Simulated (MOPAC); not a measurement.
# Frequency calculation, with input and output: ZnHBr

- system: ZnHBr, SMILES [ZnH][Br]
- method: PM6-D3, closed shell, dispersion D3 (MOPAC 23.2.5)

The geometry was optimised with PM6-D3.

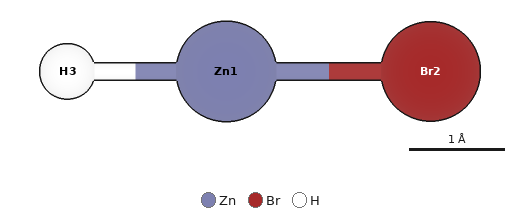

The structure (ball-and-stick view, seen at a tilt; atoms are numbered from 1 in the order of the input). Sticks mark near contacts. Bond lengths as drawn: Br–Zn 2.15 Å and H–Zn 1.67 Å.

## Results in brief

| quantity | value |
| --- | --- |
| outcome | converged |
| heat of formation | −0.84 kcal/mol |
| basis functions | 14 |
| zero-point energy | 0.007214 hartree |
| wavenumbers, lowest and highest | 173 and 2254 cm⁻¹ |
| hardware | 1 thread of Arm Neoverse N1, 98 GiB of memory available, shared host |
| peak memory | 0.072 GiB |

## Notes

MOPAC's energies along a path are heats of formation.

## Input file (mol.mop)
```
PM6-D3 THERMO(298,398,100) FORCE AUX(PRECISION=6) T=10M THREADS=1
frequencies of BrHZn

Zn    -0.152428 1    -0.090951 1    -0.106750 1
Br     1.558861 1     0.717344 1     0.915235 1
H     -1.484275 1    -0.720129 1    -0.901407 1
```

Run as:
```bash
mopac mol.mop
```

## Log
```
MOPAC v23.2.5
PM6-D3 CALCULATION RESULTS

 *  PM6-D3     - CORRECT DISPERSION USING D3 METHOD
 *  FORCE      - FORCE CALCULATION SPECIFIED
 *  THREADS=1  - MULTI-THREADING NOT USED
 *  AUX        - OUTPUT AUXILIARY INFORMATION
 *  THERMO     - THERMODYNAMIC QUANTITIES TO BE CALCULATED
PM6-D3 THERMO(298,398,100) FORCE AUX(PRECISION=6) T=10M THREADS=1
 frequencies of BrHZn

   ATOM   CHEMICAL          X               Y               Z
  NUMBER   SYMBOL      (ANGSTROMS)     (ANGSTROMS)     (ANGSTROMS)

     1      Zn         -0.15242800  *  -0.09095100  *  -0.10675000  *
     2      Br          1.55886100  *   0.71734400  *   0.91523500  *
     3       H         -1.48427500  *  -0.72012900  *  -0.90140700  *

          CARTESIAN COORDINATES

    NO.       ATOM           X           Y           Z

     1        Zn         -0.1524     -0.0910     -0.1068
     2        Br          1.5589      0.7173      0.9152
     3         H         -1.4843     -0.7201     -0.9014

           Empirical Formula: H Zn Br  =     3 atoms

      MOLECULAR POINT GROUP   :   C*v

      RHF CALCULATION, NO. OF DOUBLY OCCUPIED LEVELS = 5

          HEAT OF FORMATION =      -0.840173 KCALS/MOLE

          CARTESIAN COORDINATE DERIVATIVES

   NUMBER  ATOM         X            Y            Z

     1      Zn      0.000098    -0.013088     0.000000
     2      Br     -0.005109     0.005728     0.000000
     3       H      0.005011     0.007360     0.000000

 DIPOLE           X         Y         Z       TOTAL
 POINT-CHG.    -3.633     0.000     0.000     3.633
 HYBRID         1.180    -0.001     0.000     1.180
 SUM           -2.453    -0.000     0.000     2.453

          GRADIENT NORM =   0.01759

          MOLECULAR WEIGHT =  146.29

          ROTATIONAL CONSTANTS IN CM(-1)

          A =    0.00000000   B =    0.09659383   C =    0.09659382

           PRINCIPAL MOMENTS OF INERTIA IN UNITS OF 10**(-40)*GRAM-CM**2

          A =        0.0000   B =      289.7986   C =      289.7986

          ORIENTATION OF MOLECULE IN FORCE CALCULATION

    NO.       ATOM         X         Y         Z

     1         Zn      -1.1633   -0.0000    0.0000
     2         Br       0.9876   -0.0000    0.0000
     3          H      -2.8369    0.0007    0.0000

    FIRST DERIVATIVES WILL BE USED IN THE CALCULATION OF SECOND DERIVATIVES

          ESTIMATED TIME TO COMPLETE CALCULATION =        0.14 SECONDS

    FOR POINT-GROUP C*v  THERE ARE  84 UNIQUE SYMMETRY FUNCTIONS.

 STEP:   1 TIME =     0.00 SECS, INTEGRAL =      0.00 TIME LEFT:    600.00
 STEP:   2 TIME =     0.01 SECS, INTEGRAL =      0.01 TIME LEFT:    599.99
 STEP:   3 TIME =     0.00 SECS, INTEGRAL =      0.01 TIME LEFT:    599.99
 STEP:   4 TIME =     0.00 SECS, INTEGRAL =      0.01 TIME LEFT:    599.99
 STEP:   5 TIME =     0.01 SECS, INTEGRAL =      0.02 TIME LEFT:    599.98
 STEP:   6 TIME =     0.00 SECS, INTEGRAL =      0.02 TIME LEFT:    599.98
 STEP:   7 TIME =     0.01 SECS, INTEGRAL =      0.02 TIME LEFT:    599.98
 STEP:   8 TIME =     0.00 SECS, INTEGRAL =      0.02 TIME LEFT:    599.98
 STEP:   9 TIME =     0.00 SECS, INTEGRAL =      0.02 TIME LEFT:    599.98

(To convert to Hartree/Bohr^2, multiply by (10^(-21) x N x a0^2)/(4.184 x 627.51) =  0.0642)

           FORCE MATRIX IN MILLIDYNES/ANGSTROM

                 Zn  1      Br  2       H  3
 ------------------------------------------
    Zn    1   3.696743
    Br    2   0.691273   0.641302
     H    3   3.011970   0.091737   2.971816

          HEAT OF FORMATION =      -0.840173 KCALS/MOLE

          ZERO POINT ENERGY       4.527 KCAL/MOL

           NORMAL COORDINATE ANALYSIS (Total motion = 1 Angstrom)

   Root No.       1         2         3         4

                 1 Sig     1 Pi      1 Pi      2 Sig

                 172.8     369.9     369.9    2253.9

           1    0.3497   -0.0000   -0.0000   -0.0154
           2   -0.0000   -0.0264   -0.0012   -0.0000
           3    0.0000    0.0012   -0.0264   -0.0000
           4   -0.2907    0.0000    0.0000    0.0002
           5    0.0000    0.0095    0.0004    0.0000
           6   -0.0000   -0.0004    0.0095    0.0000
           7    0.3596    0.0000    0.0000    0.9844
           8    0.0000    0.9632    0.0425   -0.0000
           9   -0.0000   -0.0425    0.9632    0.0000

           MASS-WEIGHTED COORDINATE ANALYSIS (NORMAL COORDINATES)

   Root No.       1         2         3         4

                 1 Sig     1 Pi      1 Pi      2 Sig

                 172.8     369.9     369.9    2253.9

           1    0.7331   -0.0000   -0.0000   -0.1251
           2   -0.0000   -0.2146   -0.0095   -0.0000
           3    0.0000    0.0095   -0.2146   -0.0000
           4   -0.6736    0.0000    0.0000    0.0017
           5    0.0000    0.0849    0.0037    0.0000
           6   -0.0000   -0.0037    0.0849    0.0000
           7    0.0936    0.0000    0.0000    0.9921
           8    0.0000    0.9720    0.0429   -0.0000
           9   -0.0000   -0.0429    0.9720    0.0000

          DESCRIPTION OF VIBRATIONS

 VIBRATION          1    1Sig        ATOM PAIR     ENERGY CONTRIBUTION    RADIAL
 FREQUENCY           172.75         Zn1 -- Br2         +89.1% (156.5%)    100.0%
 TRANSITION DIPOLE   3.2904         Zn1 -- H 3         +10.9% ( 54.6%)    100.0%
 TRAVEL (Ang.)       0.1051
 REDUCED MASS       35.3394
 EFFECTIVE MASS    144.5951
 FORCE CONSTANT      0.6214

 VIBRATION          3    1Pi         ATOM PAIR     ENERGY CONTRIBUTION    RADIAL
 FREQUENCY           369.89         Zn1 -- H 3         +99.7% ( 99.3%)      0.0%
 TRANSITION DIPOLE   0.1196         Zn1 -- Br2          +0.3% (  5.4%)      0.0%
 TRAVEL (Ang.)       0.4174
 REDUCED MASS        1.0466
 EFFECTIVE MASS      1.9267
 FORCE CONSTANT      0.0844

 VIBRATION          4    2Sig        ATOM PAIR     ENERGY CONTRIBUTION    RADIAL
 FREQUENCY          2253.92         Zn1 -- H 3        +100.0% (100.0%)    100.0%
 TRANSITION DIPOLE   0.2324
 TRAVEL (Ang.)       0.1736
 REDUCED MASS        0.9926
 EFFECTIVE MASS      1.2453
 FORCE CONSTANT      2.9710

      SYMMETRY NUMBER FOR POINT-GROUP C*v =  1

          SYSTEM IS A GROUND STATE

 frequencies of BrHZn

          MOLECULE IS LINEAR

          THERE ARE  4 GENUINE VIBRATIONS IN THIS SYSTEM
          THIS THERMODYNAMICS CALCULATION IS LIMITED TO
          MOLECULES WHICH HAVE NO INTERNAL ROTATIONS

                    CALCULATED THERMODYNAMIC PROPERTIES
                                          *
   TEMP. (K)   PARTITION FUNCTION   H.O.F.    ENTHALPY  HEAT CAPACITY ENTROPY
                                   KCAL/MOL   CAL/MOLE    CAL/K/MOL  CAL/K/MOL

 298.00  VIB.     0.2552D+01                   805.3182     4.9477     4.5638
         ROT.     0.2144D+04                   592.1869     1.9872    17.2301
         INT.     0.5471D+04                  1397.5051     6.9349    21.7939
         TRA.     0.1711D+28                  1480.4672     4.9680    40.8498
         TOT.                       -0.840    2877.9723    11.9029    62.6437

 298.00  VIB.     0.2552D+01                   805.3182     4.9477     4.5638
         ROT.     0.2144D+04                   592.1869     1.9872    17.2301
         INT.     0.5471D+04                  1397.5051     6.9349    21.7939
         TRA.     0.1711D+28                  1480.4672     4.9680    40.8498
         TOT.                       -0.840    2877.9723    11.9029    62.6437

 398.00  VIB.     0.3960D+01                  1324.5527     5.3937     6.0632
         ROT.     0.2864D+04                   790.9073     1.9872    17.8051
         INT.     0.1134D+05                  2115.4600     7.3809    23.8683
         TRA.     0.2640D+28                  1977.2682     4.9680    42.2873
         TOT.                        0.375    4092.7282    12.3489    66.1556

   *: NOTE: HEATS OF FORMATION ARE RELATIVE TO THE
            ELEMENTS IN THEIR STANDARD STATE AT 298K
              (=  Standard Enthalpy of Formation).

            Hvib:  Zero-point energy is not included.
                   frequencies of less than zero cm-1 are not included.
            Hrot = (3/2)RT
            Htra = (3/2)RT + pV = (5/2)RT

            Heat capacity is Cp, not Cv

           FORCE CONSTANT IN CARTESIAN COORDINATES (Millidynes/A)

    ATOM   CHEMICAL       X               Y               Z
   NUMBER   SYMBOL  FORCE CONSTANT  FORCE CONSTANT  FORCE CONSTANT

      1      Zn        3.680117        0.244079        0.244079
      2      Br        0.638303        0.047856        0.047856
      3       H        2.969727        0.076923        0.076923

 *                    *
 * JOB ENDED NORMALLY *
 *                    *

 TOTAL JOB TIME:             0.04 SECONDS

 == MOPAC DONE ==
```

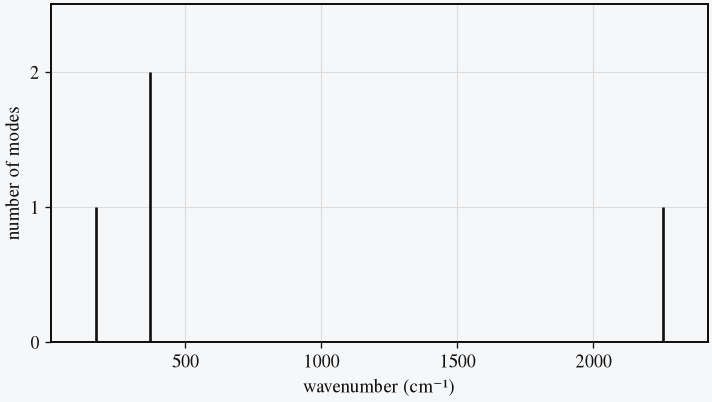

Harmonic vibrational wavenumbers from the force constants; neighbouring modes closer than 9 cm⁻¹ are counted in one stick. 4 modes from 173 to 2254 cm⁻¹, none imaginary.
